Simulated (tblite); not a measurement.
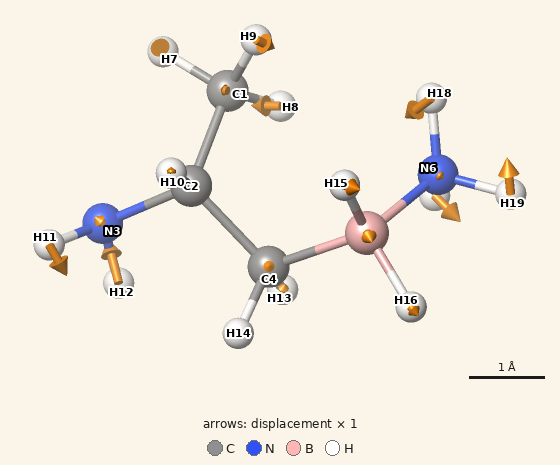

This is a relaxation of C3H13BN2. The starting structure is drawn; orange arrows show the displacements, at their true length. The two geometries are superimposed by the best rigid fit.

A ball-and-stick model, seen at a tilt.

Theory: tblite 0.8.0, GFN2-xTB geometry optimisation, gas phase. 

**Which element moves most?**

Hydrogen: up to 0.67 Å, against 0.22 Å for boron.

**What happened in the run?**

The largest move after the best rigid fit is that of an H atom, 0.67 Å. Largest moves by element: H 0.67 Å, B 0.22 Å, N 0.16 Å, C 0.12 Å. Among the contacts that change: B–N 1.514 → 1.654 Å, H–N 1.061 → 1.013 Å, B–C 1.583 → 1.630 Å, C–H 1.129 → 1.088 Å. Bond angles that change, for instance: C–C–B 109.6° → 116.9°, C–B–N 113.6° → 106.4°, N–C–C 106.4° → 113.3°. Among other motions, groups turn about C–N by about 40°, B–N by about 35°, C–C by about 20°. Over 100 geometry steps the energy falls by 17.7 kcal/mol. Cost: 0.55 s on 1 thread of Arm Neoverse V1 (shared host).
